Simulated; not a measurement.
```sh
dft run in.yaml --threads 2 --pin off --events-out ev --progress --plain --max-ram 4352MiB
```

```yaml
crystal:
  periodic: [false, false, false]
  atoms:
    - {symbol: O, position_ang: [-0.650942, 0.552555, -0.239396]}
    - {symbol: Si, position_ang: [0.321618, -0.479715, 1.535605]}
    - {symbol: Se, position_ang: [1.234989, -1.946712, 0.343182]}
    - {symbol: H, position_ang: [-0.197219, 0.027307, -0.916843]}
    - {symbol: H, position_ang: [-0.442690, 1.481036, -0.395863]}
basis:
  gaussian: {orbitals: def2-TZVPP}
hamiltonian: {xc: {name: B3LYP}, dispersion: d4}
```

What structure does this define?

The species is H₂OSeSi. Judged by distances it falls into 2 fragments: H2O, SiSe. This geometry has C1 symmetry. Coordination: 1 O bent.

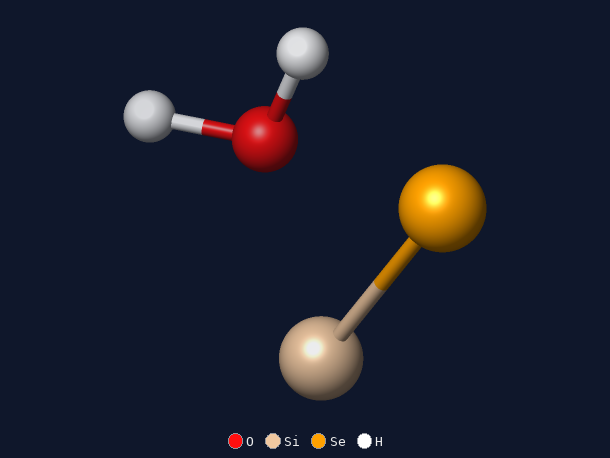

The B3LYP-D4/def2-TZVPP run behind this (5 atoms in its input) took 2.5 s on 2 threads of Arm Neoverse V1. The host was shared, so the time is rough. The program was a development build.
